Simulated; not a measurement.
**CH₄BF₃: geometry relaxation (part 1 of 4)**

The run: geometry relaxation of CH₄BF₃ (disordered cell, 36 atoms in the cell). Method and program: DFT PBE, scalar-relativistic, plane waves, PAW, no spin polarisation.

It belongs to a series of runs on one base structure; here: start relaxed.

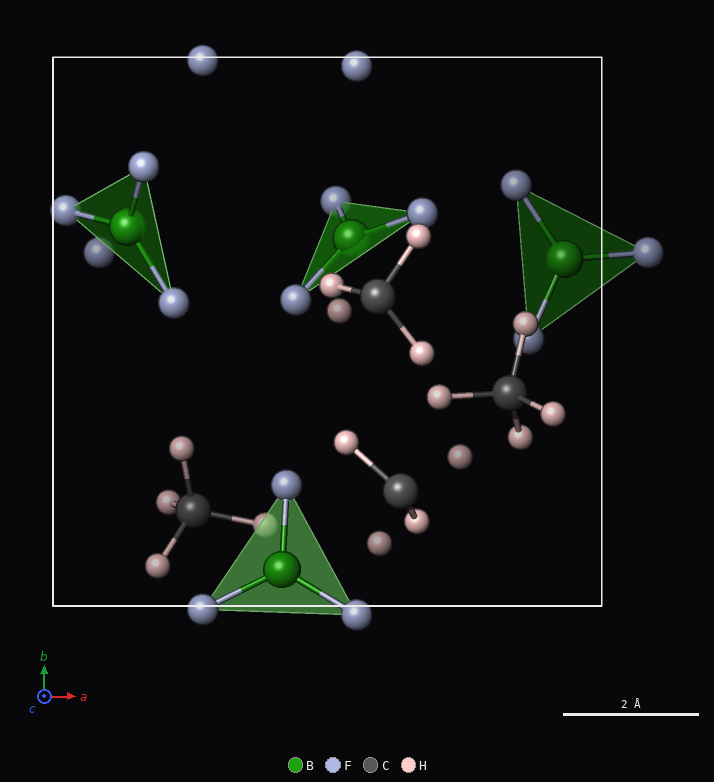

Fig. 1: The starting structure (polyhedral view of the cell of the calculation, along the c axis; polyhedra are completed across the faces of the cell).

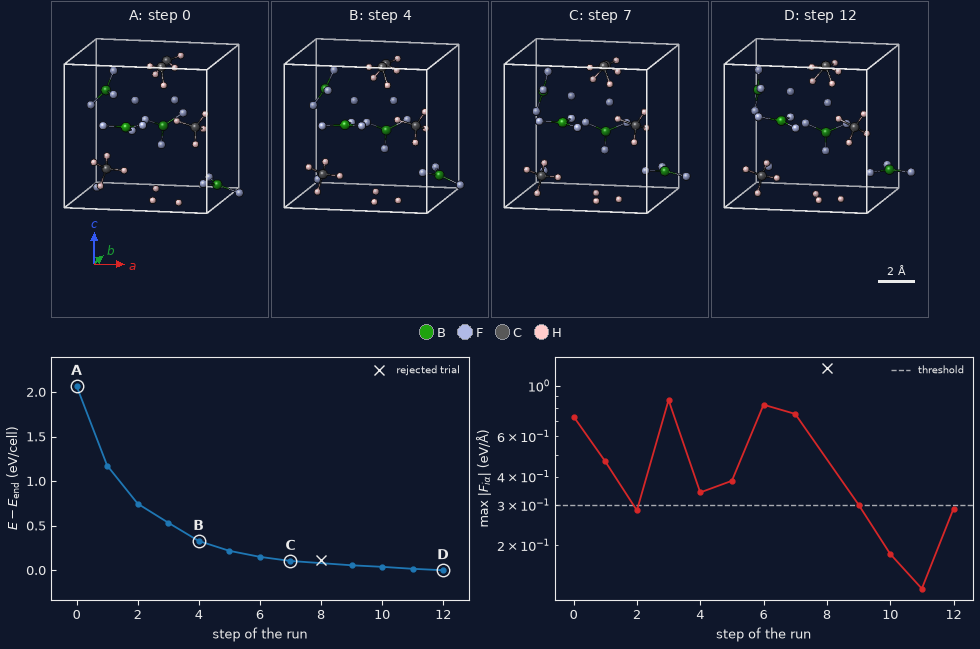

Fig. 2: Frames of the relaxation (ball-and-stick view of the cell of the calculation, seen slightly off an axis) above the curves, on which the letters mark them (the first geometry is step 0 here and step 1 in the log).

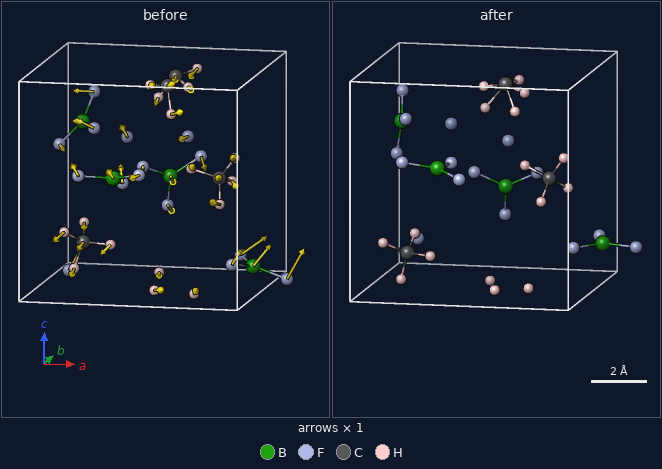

Fig. 3: Before (left) and after (right) the relaxation, at one scale (ball-and-stick view of the cell of the calculation, seen slightly off an axis). The yellow arrows give the displacements, at true length. After 12 geometry steps the energy has fallen by 2.068 eV per cell of the calculation. The largest force component goes from 0.73 to 0.29 eV/Å. The line search rejected the trial step at point 8 (counted from 0) and went back. The atom that moves furthest is F11 (1.37 Å). Largest moves by element: F 1.37 Å, B 1.08 Å, H 1.06 Å, C 0.82 Å. The lattice vectors keep their values. Among the contacts that change: C32–H33 1.090 → 1.106 Å, B13–F15 1.322 → 1.334 Å, C17–H18 1.090 → 1.098 Å, C22–H24 1.090 → 1.094 Å. (Atoms are counted from 1 in the order of the input.)

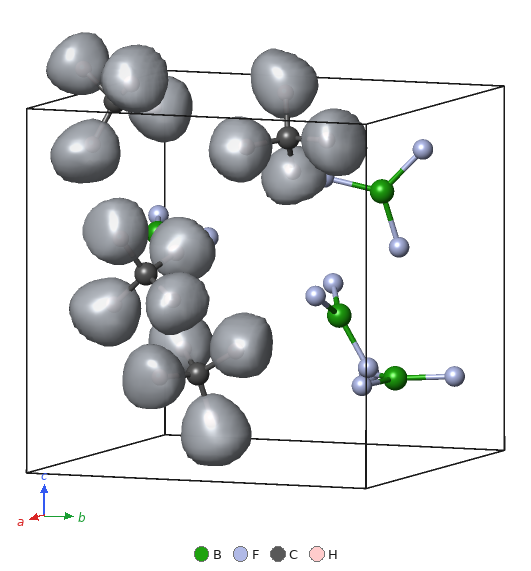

Fig. 4: Isosurface of the ELF at 0.9 (grey), seen slightly off an axis. Only the valence region is drawn (cores and ρ < 0.01 e/Å³ removed). Sticks mark near contacts. The outline is the calculation cell. Values along some short contacts: C–H (1.09 Å): the ELF climbs to about 1 towards the hydrogen, as it does in any bond to H; a covalent bond by its length. In a PAW calculation such maps are meaningful between the atoms, not at the nuclei.

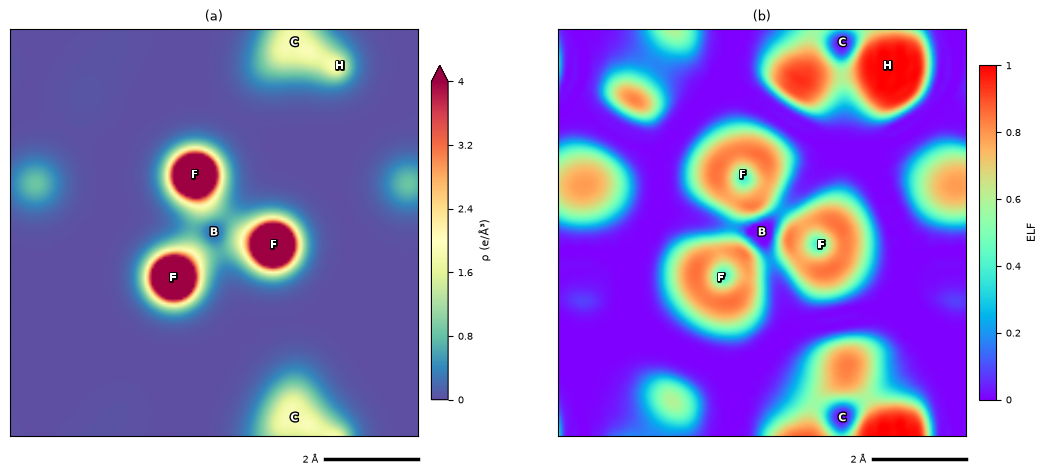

Fig. 5: (a) valence charge density (pseudo); (b) electron localisation function on the (001) plane of the calculation cell. The section cuts through B, F, C and H sites. C–H (1.10 Å): ρ at the midpoint is about 1.9 e/Å³; the ELF climbs to about 1 towards the hydrogen; a covalent bond by its length. The density dies away to nearly zero in the voids.

The input that produced these results follows, with the program's output.

Input file
```yaml
accuracy: low
crystal:
  lattice:
    - [8.143253, 0.0, 0.0]
    - [0.0, 8.143253, 0.0]
    - [0.0, 0.0, 8.143253]
  atoms:
    - { symbol: B, position: [0.5436921, 0.6701957, 0.47432] }
    - { symbol: F, position: [0.6731691, 0.7157045, 0.5609821] }
    - { symbol: F, position: [0.5155297, 0.7372188, 0.3291978] }
    - { symbol: F, position: [0.4423775, 0.5576637, 0.5327801] }
    - { symbol: B, position: [0.41734, 0.0658423, 0.5659211] }
    - { symbol: F, position: [0.4256397, 0.2199871, 0.5157598] }
    - { symbol: F, position: [0.5534513, -0.0162412, 0.5988104] }
    - { symbol: F, position: [0.2729291, -0.0062191, 0.5831931] }
    - { symbol: B, position: [0.9316074, 0.6323148, 0.0864223] }
    - { symbol: F, position: [0.8439041, 0.7666237, 0.1112198] }
    - { symbol: F, position: [1.0841324, 0.64386, 0.032122] }
    - { symbol: F, position: [0.8667857, 0.4864607, 0.1159249] }
    - { symbol: B, position: [0.136392, 0.6909274, 0.7028875] }
    - { symbol: F, position: [0.2202438, 0.5519924, 0.6994773] }
    - { symbol: F, position: [0.1653691, 0.8003742, 0.819195] }
    - { symbol: F, position: [0.0235632, 0.7204157, 0.5899903] }
    - { symbol: C, position: [0.2557387, 0.1740511, 0.2509638] }
    - { symbol: H, position: [0.2346113, 0.286961, 0.3195979] }
    - { symbol: H, position: [0.3868329, 0.1473544, 0.248275] }
    - { symbol: H, position: [0.210649, 0.1888085, 0.1258448] }
    - { symbol: H, position: [0.1908616, 0.0730806, 0.3101376] }
    - { symbol: C, position: [0.633603, 0.2093801, 0.9690156] }
    - { symbol: H, position: [0.7417748, 0.2716038, 1.0173137] }
    - { symbol: H, position: [0.5951463, 0.113926, 1.0545447] }
    - { symbol: H, position: [0.6630262, 0.1540968, 0.850763] }
    - { symbol: H, position: [0.5344647, 0.2978937, 0.9534409] }
    - { symbol: C, position: [0.592023, 0.5640111, 0.9478431] }
    - { symbol: H, position: [0.5217887, 0.5376596, 1.0586509] }
    - { symbol: H, position: [0.6660797, 0.673798, 0.9670279] }
    - { symbol: H, position: [0.5081069, 0.5841231, 0.8455727] }
    - { symbol: H, position: [0.6721168, 0.4604635, 0.9201208] }
    - { symbol: C, position: [0.8318833, 0.3879431, 0.5259977] }
    - { symbol: H, position: [0.8515452, 0.3074898, 0.4208962] }
    - { symbol: H, position: [0.9111375, 0.3497726, 0.6268313] }
    - { symbol: H, position: [0.7039582, 0.3805141, 0.5645413] }
    - { symbol: H, position: [0.8608925, 0.5139957, 0.491722] }
basis:
  ecutwfc: 420.0
kpoints:
  mp_grid: { grid: [1, 1, 1] }
hamiltonian:
  xc: pbe
scf:
  occupations: { method: fermi_dirac, width: 0.05 }
  lower_state_search: "off"
relax:
  f_tol: 0.3
  max_steps: 15
  adjacent_minimum: "off"
output:
  write_density: true
  write_potential: true
  elf: true
  volumetric_format: npy
```

Launched with:
```bash
dft run input.yaml --threads 1 --pin off --max-ram 3072MiB --backend cpu --events-out ev --progress --plain --runs-dir out
```

Output
```
Engine: dft, x86_64-unknown-linux-gnu
Pseudopotentials: kind: paw
Pseudopotential: B, paw, valence charge 3, recommended cutoff 420 eV (normal), B.paw
Pseudopotential: F, paw, valence charge 7, recommended cutoff 420 eV (normal), F.paw
Pseudopotential: C, paw, valence charge 4, recommended cutoff 420 eV (normal), C.paw
Pseudopotential: H, paw, valence charge 1, recommended cutoff 420 eV (normal), H.paw
Functional definition: PBE
  parameter kappa = 0.804
  parameter beta = 0.06672455060314922
  exchange = pbe_x(kappa = kappa, mu = beta*pi^2/3)
  correlation = pbe_c(beta = beta)
Crystal: 36 atoms, lattice volume = 540.000 Å³
Basis set: ecut = 420 eV, 10635 PW (Γ), exchange–correlation on 120×120×120 points (8 copies of the dense FFT grid, shifted against one another)
Bands: 100, of which v1, the nominal top of the filled ones, is band 64 counted from 1 (63 counted from 0)
Symmetry: 1 space group operations
Space group: P1 (ITA 1), of the structure as read, at distance tolerance 8.1e-5 Å
k-points: 1
Non-local potential: B, projectors of the file, l = 0: 2, l = 1: 2, l = 2: 1
Non-local potential: F, projectors of the file, l = 0: 2, l = 1: 2, l = 2: 1
Non-local potential: C, projectors of the file, l = 0: 2, l = 1: 2, l = 2: 1
Non-local potential: H, projectors of the file, l = 0: 2, l = 1: 1
PAW form: soft (Blöchl's): semilocal exchange-correlation on the pseudo side does not see the compensation charge
PAW one-centre angular grid: B, 110 points (default); XC on 64 Gauss nodes
PAW one-centre angular grid: F, 110 points (default); XC on 64 Gauss nodes
PAW one-centre angular grid: C, 110 points (default); XC on 64 Gauss nodes
PAW one-centre angular grid: H, 110 points (default); XC on 64 Gauss nodes
Initial density: superposition of atomic densities (neutral atoms: chi_scale 0, normalization atom), corrected by the library's trained network
Initial wavefunctions: pseudopotential atomic-orbital guess
Functional: x = pbe(κ = 0.804, μ = 0.2195149727645171), c = pbe(β = 0.06672455060314922)
SCF iter   1: F=—  HF=-11596.502661 eV  |F-HF|=—  |Δ(HF+E_count)|=         —  Δρ=3.80e-3  dr2=2.19e-1  ethr=1.77e-3  ⟨swp⟩=6.0  Hψ=452  notcnv=0  defer=10
preconditioner: auto → Resta (q_TF=auto, 2.146 Å⁻¹)  ε∞=2.0  [insulator: Δε(μ)=6.713 eV  Ē_g=17.926 eV  σ=0.050 eV  W_gap=1.00  n_scr=80 (ndim 8)  ℏωp=18.1 eV  f_vac=0.412  D(μ)=0.00/eV (n_scr^D=0)  ε∞_Penn≈2.0]
SCF iter   2: F=—  HF=-11596.424639 eV  |F-HF|=—  |Δ(HF+E_count)|=   7.80e-2  Δρ=1.91e-3  dr2=5.60e-2  ethr=1.71e-4  ⟨swp⟩=3.0  Hψ=183  notcnv=0  defer=32
SCF iter   3: F=—  HF=-11596.400213 eV  |F-HF|=—  |Δ(HF+E_count)|=   2.44e-2  Δρ=1.06e-3  dr2=8.69e-3  ethr=4.37e-5  ⟨swp⟩=2.0  Hψ=118  notcnv=0  defer=32
SCF iter   4: F=—  HF=-11596.397176 eV  |F-HF|=—  |Δ(HF+E_count)|=   3.04e-3  Δρ=6.58e-4  dr2=1.69e-3  ethr=6.79e-6  ⟨swp⟩=2.0  Hψ=160  notcnv=0  defer=32
SCF iter   5: F=—  HF=-11596.396772 eV  |F-HF|=—  |Δ(HF+E_count)|=   4.05e-4  Δρ=1.62e-4  dr2=1.38e-4  ethr=1.32e-6  ⟨swp⟩=2.0  Hψ=129  notcnv=0  defer=32
SCF iter   6: F=-11596.396766 eV  HF=-11596.396769 eV  |F-HF|=3.69e-6  |Δ(HF+E_count)|=   2.58e-6  Δρ=5.27e-5  dr2=1.07e-5  ethr=7.81e-8  ⟨swp⟩=9.0  Hψ=662  notcnv=0
SCF 1 converged in 6 iterations: F = -11596.396766 eV  dr2 = 1.07e-5
  greatest PAW one-centre occupation: 0.934 electrons in one spin orbital (limit 2), on the F atom at site 3 (counted from 0), in its partial waves of l = 0
relax step   1: F+E_penalty+E_count = -11596.39676566 eV  Δ(F+E_penalty+E_count) = +0.000e0 eV  max|allowed force component| = 7.337e-1 eV/Å  Δτ_max = 0.0000 Å  (6 SCF iters, dr2 threshold 1.00e-4 eV, accepted)
Initial density: handed on by an earlier stage of this run
Initial wavefunctions: those handed on with the density
iter 1 solved again at ethr=1.08e-3 eV; its pass at ethr=3.10e-3 eV (dr2=1.38e0 eV) is discarded
SCF iter   1: F=—  HF=-11597.632158 eV  |F-HF|=—  |Δ(HF+E_count)|=         —  Δρ=2.21e-2  dr2=1.45e0  ethr=1.08e-3  ⟨swp⟩=1.0  Hψ=373  notcnv=0  defer=31
preconditioner: auto → Resta (q_TF=auto, 2.146 Å⁻¹)  ε∞=2.3  [insulator: Δε(μ)=6.576 eV  Ē_g=14.402 eV  σ=0.050 eV  W_gap=1.00  n_scr=80 (ndim 8)  ℏωp=16.3 eV  f_vac=0.400  D(μ)=0.00/eV (n_scr^D=0)  ε∞_Penn≈2.3]
SCF iter   2: F=—  HF=-11597.321345 eV  |F-HF|=—  |Δ(HF+E_count)|=   3.11e-1  Δρ=1.03e-2  dr2=2.54e-1  ethr=1.08e-3  ⟨swp⟩=2.0  Hψ=87  notcnv=0  defer=31
SCF iter   3: F=—  HF=-11597.288461 eV  |F-HF|=—  |Δ(HF+E_count)|=   3.29e-2  Δρ=1.33e-3  dr2=4.46e-3  ethr=1.99e-4  ⟨swp⟩=2.0  Hψ=126  notcnv=0  defer=31
SCF iter   4: F=—  HF=-11597.289086 eV  |F-HF|=—  |Δ(HF+E_count)|=   6.25e-4  Δρ=7.88e-4  dr2=1.95e-3  ethr=3.49e-6  ⟨swp⟩=2.0  Hψ=135  notcnv=0  defer=31
SCF iter   5: F=—  HF=-11597.288627 eV  |F-HF|=—  |Δ(HF+E_count)|=   4.59e-4  Δρ=9.67e-5  dr2=5.90e-5  ethr=1.52e-6  ⟨swp⟩=2.0  Hψ=122  notcnv=0  defer=31
SCF iter   6: F=—  HF=-11597.289379 eV  |F-HF|=—  |Δ(HF+E_count)|=   7.52e-4  Δρ=3.68e-5  dr2=7.99e-6  ethr=4.61e-8  ⟨swp⟩=2.0  Hψ=148  notcnv=0  defer=31
SCF iter   7: F=—  HF=-11597.289378 eV  |F-HF|=—  |Δ(HF+E_count)|=   4.66e-7  Δρ=1.89e-5  dr2=1.28e-6  ethr=6.24e-9  ⟨swp⟩=2.0  Hψ=132  notcnv=0  defer=31
SCF iter   8: F=—  HF=-11597.289378 eV  |F-HF|=—  |Δ(HF+E_count)|=   3.73e-7  Δρ=5.59e-6  dr2=1.19e-7  ethr=9.99e-10  ⟨swp⟩=2.0  Hψ=122  notcnv=0  defer=31
SCF iter   9: F=-11597.289378 eV  HF=-11597.289378 eV  |F-HF|=8.44e-9  |Δ(HF+E_count)|=   4.11e-8  Δρ=1.43e-6  dr2=1.20e-8  ethr=7.81e-11  ⟨swp⟩=8.0  Hψ=503  notcnv=0
SCF 2 converged in 9 iterations: F = -11597.289378 eV  dr2 = 1.20e-8
  greatest PAW one-centre occupation: 0.933 electrons in one spin orbital (limit 2), on the F atom at site 3 (counted from 0), in its partial waves of l = 0
relax step   2: F+E_penalty+E_count = -11597.28937771 eV  Δ(F+E_penalty+E_count) = -8.926e-1 eV  max|allowed force component| = 4.663e-1 eV/Å  Δτ_max = 0.1951 Å  (9 SCF iters, accepted)
iter 1 solved again at ethr=1.60e-3 eV; its pass at ethr=3.10e-3 eV (dr2=2.04e0 eV) is discarded
SCF iter   1: F=—  HF=-11598.172741 eV  |F-HF|=—  |Δ(HF+E_count)|=         —  Δρ=2.79e-2  dr2=2.05e0  ethr=1.60e-3  ⟨swp⟩=1.0  Hψ=513  notcnv=0  defer=10
preconditioner: auto → Resta (q_TF=auto, 2.146 Å⁻¹)  ε∞=2.1  [insulator: Δε(μ)=6.868 eV  Ē_g=16.890 eV  σ=0.050 eV  W_gap=1.00  n_scr=80 (ndim 8)  ℏωp=17.5 eV  f_vac=0.390  D(μ)=0.00/eV (n_scr^D=0)  ε∞_Penn≈2.1]
SCF iter   2: F=—  HF=-11597.754599 eV  |F-HF|=—  |Δ(HF+E_count)|=   4.18e-1  Δρ=1.32e-2  dr2=3.68e-1  ethr=1.60e-3  ⟨swp⟩=2.0  Hψ=85  notcnv=0  defer=10
[...]
relax step   3: F+E_penalty+E_count = -11597.71746550 eV  Δ(F+E_penalty+E_count) = -4.281e-1 eV  max|allowed force component| = 2.845e-1 eV/Å  Δτ_max = 0.2000 Å  (9 SCF iters, accepted)
preconditioner: auto → Resta (q_TF=auto, 2.146 Å⁻¹)  ε∞=2.1  [insulator: Δε(μ)=7.011 eV  Ē_g=16.849 eV  σ=0.050 eV  W_gap=1.00  n_scr=80 (ndim 8)  ℏωp=17.5 eV  f_vac=0.380  D(μ)=0.00/eV (n_scr^D=0)  ε∞_Penn≈2.1]
  greatest PAW one-centre occupation: 0.933 electrons in one spin orbital (limit 2), on the F atom at site 1 (counted from 0), in its partial waves of l = 0
relax step   4: F+E_penalty+E_count = -11597.93091020 eV  Δ(F+E_penalty+E_count) = -2.134e-1 eV  max|allowed force component| = 8.668e-1 eV/Å  Δτ_max = 0.1938 Å  (9 SCF iters, accepted)
preconditioner: auto → Resta (q_TF=auto, 2.146 Å⁻¹)  ε∞=2.1  [insulator: Δε(μ)=7.120 eV  Ē_g=16.858 eV  σ=0.050 eV  W_gap=1.00  n_scr=80 (ndim 8)  ℏωp=17.5 eV  f_vac=0.373  D(μ)=0.00/eV (n_scr^D=0)  ε∞_Penn≈2.1]
  greatest PAW one-centre occupation: 0.933 electrons in one spin orbital (limit 2), on the F atom at site 5 (counted from 0), in its partial waves of l = 0
relax step   5: F+E_penalty+E_count = -11598.13660874 eV  Δ(F+E_penalty+E_count) = -2.057e-1 eV  max|allowed force component| = 3.411e-1 eV/Å  Δτ_max = 0.2000 Å  (6 SCF iters, dr2 threshold 1.00e-4 eV, accepted)
preconditioner: auto → Resta (q_TF=auto, 2.146 Å⁻¹)  ε∞=2.1  [insulator: Δε(μ)=7.156 eV  Ē_g=16.862 eV  σ=0.050 eV  W_gap=1.00  n_scr=80 (ndim 8)  ℏωp=17.5 eV  f_vac=0.369  D(μ)=0.00/eV (n_scr^D=0)  ε∞_Penn≈2.1]
relax step   6: F+E_penalty+E_count = -11598.24668752 eV  Δ(F+E_penalty+E_count) = -1.101e-1 eV  max|allowed force component| = 3.837e-1 eV/Å  Δτ_max = 0.2000 Å  (9 SCF iters, accepted)
preconditioner: auto → Resta (q_TF=auto, 2.146 Å⁻¹)  ε∞=2.1  [insulator: Δε(μ)=7.164 eV  Ē_g=16.850 eV  σ=0.050 eV  W_gap=1.00  n_scr=80 (ndim 8)  ℏωp=17.5 eV  f_vac=0.366  D(μ)=0.00/eV (n_scr^D=0)  ε∞_Penn≈2.1]
relax step   7: F+E_penalty+E_count = -11598.31437991 eV  Δ(F+E_penalty+E_count) = -6.769e-2 eV  max|allowed force component| = 8.266e-1 eV/Å  Δτ_max = 0.1956 Å  (8 SCF iters, accepted)
preconditioner: auto → Resta (q_TF=auto, 2.146 Å⁻¹)  ε∞=2.3  [insulator: Δε(μ)=7.160 eV  Ē_g=14.326 eV  σ=0.050 eV  W_gap=1.00  n_scr=80 (ndim 8)  ℏωp=16.3 eV  f_vac=0.364  D(μ)=0.00/eV (n_scr^D=0)  ε∞_Penn≈2.3]
relax step   8: F+E_penalty+E_count = -11598.36049626 eV  Δ(F+E_penalty+E_count) = -4.612e-2 eV  max|allowed force component| = 7.533e-1 eV/Å  Δτ_max = 0.1950 Å  (6 SCF iters, dr2 threshold 1.00e-4 eV, accepted)
preconditioner: auto → Resta (q_TF=auto, 2.146 Å⁻¹)  ε∞=2.3  [insulator: Δε(μ)=7.075 eV  Ē_g=14.318 eV  σ=0.050 eV  W_gap=1.00  n_scr=80 (ndim 8)  ℏωp=16.3 eV  f_vac=0.365  D(μ)=0.00/eV (n_scr^D=0)  ε∞_Penn≈2.3]
relax step   9: F+E_penalty+E_count = -11598.34542887 eV  Δ(F+E_penalty+E_count) = +1.507e-2 eV  max|allowed force component| = 1.203e0 eV/Å  Δτ_max = 0.1953 Å  (6 SCF iters, dr2 threshold 1.00e-4 eV, rejected (line search))
preconditioner: auto → Resta (q_TF=auto, 2.146 Å⁻¹)  ε∞=2.3  [insulator: Δε(μ)=7.168 eV  Ē_g=14.347 eV  σ=0.050 eV  W_gap=1.00  n_scr=80 (ndim 8)  ℏωp=16.3 eV  f_vac=0.363  D(μ)=0.00/eV (n_scr^D=0)  ε∞_Penn≈2.3]
relax step  10: F+E_penalty+E_count = -11598.40897676 eV  Δ(F+E_penalty+E_count) = -4.848e-2 eV  max|allowed force component| = 3.017e-1 eV/Å  Δτ_max = 0.0940 Å  (8 SCF iters, accepted)
preconditioner: auto → Resta (q_TF=auto, 2.146 Å⁻¹)  ε∞=2.3  [insulator: Δε(μ)=7.182 eV  Ē_g=14.348 eV  σ=0.050 eV  W_gap=1.00  n_scr=80 (ndim 8)  ℏωp=16.3 eV  f_vac=0.363  D(μ)=0.00/eV (n_scr^D=0)  ε∞_Penn≈2.3]
relax step  11: F+E_penalty+E_count = -11598.42638597 eV  Δ(F+E_penalty+E_count) = -1.741e-2 eV  max|allowed force component| = 1.835e-1 eV/Å  Δτ_max = 0.1000 Å  (8 SCF iters, accepted)
preconditioner: auto → Resta (q_TF=auto, 2.146 Å⁻¹)  ε∞=2.3  [insulator: Δε(μ)=7.180 eV  Ē_g=14.345 eV  σ=0.050 eV  W_gap=1.00  n_scr=80 (ndim 8)  ℏωp=16.3 eV  f_vac=0.363  D(μ)=0.00/eV (n_scr^D=0)  ε∞_Penn≈2.3]
relax step  12: F+E_penalty+E_count = -11598.44847302 eV  Δ(F+E_penalty+E_count) = -2.209e-2 eV  max|allowed force component| = 1.292e-1 eV/Å  Δτ_max = 0.1476 Å  (8 SCF iters, accepted)
preconditioner: auto → Resta (q_TF=auto, 2.146 Å⁻¹)  ε∞=2.3  [insulator: Δε(μ)=7.168 eV  Ē_g=14.333 eV  σ=0.050 eV  W_gap=1.00  n_scr=80 (ndim 8)  ℏωp=16.3 eV  f_vac=0.363  D(μ)=0.00/eV (n_scr^D=0)  ε∞_Penn≈2.3]
```

Time and hardware: the PBE relaxation behind this (36 atoms in its input) took 38 s on one thread of AMD EPYC 7R13 (Zen 3), with a peak memory of 0.69 GiB. The host was shared, and the program was a development build.
